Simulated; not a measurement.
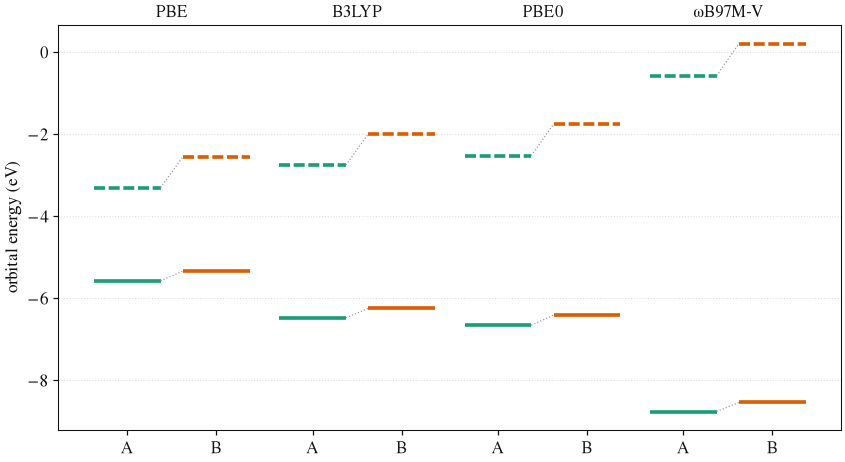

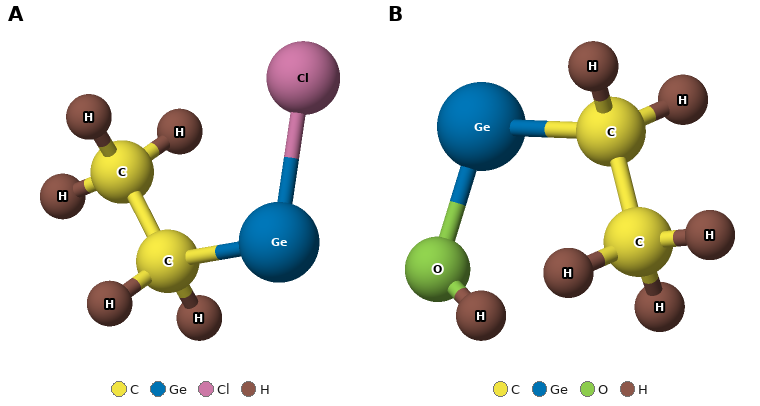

One change: A, C₂H₅ClGe (SMILES C[CH2][Ge][Cl]), becomes B, C₂H₆GeO (SMILES C[CH2][Ge][OH]). Cl on Ge is replaced by OH. HOMO (solid) and LUMO (dashed) computed in def2-TZVPP at PBE0-D4/def2-TZVP geometries, both minima by their frequencies, gas phase. Empty levels above zero depend strongly on the basis.

**What does the change do to HOMO and LUMO?**

PBE: the HOMO rises by 0.23 eV, the LUMO rises by 0.74 eV, and the separation goes from 2.27 to 2.78 eV. B3LYP: the HOMO rises by 0.23 eV, the LUMO rises by 0.75 eV, and the separation goes from 3.73 to 4.24 eV. PBE0: the HOMO rises by 0.25 eV, the LUMO rises by 0.77 eV, and the separation goes from 4.13 to 4.65 eV. ωB97M-V: the HOMO rises by 0.22 eV, the LUMO rises by 0.78 eV, and the separation goes from 8.19 to 8.75 eV.

**Do the functionals agree on the effect?**

They agree on the direction for both levels; the HOMO shift lies between 0.22 and 0.25 eV and the LUMO shift between 0.74 and 0.78 eV, while the separations themselves differ by up to 6.0 eV between functionals.

Caveats: one conformer of each flexible molecule.
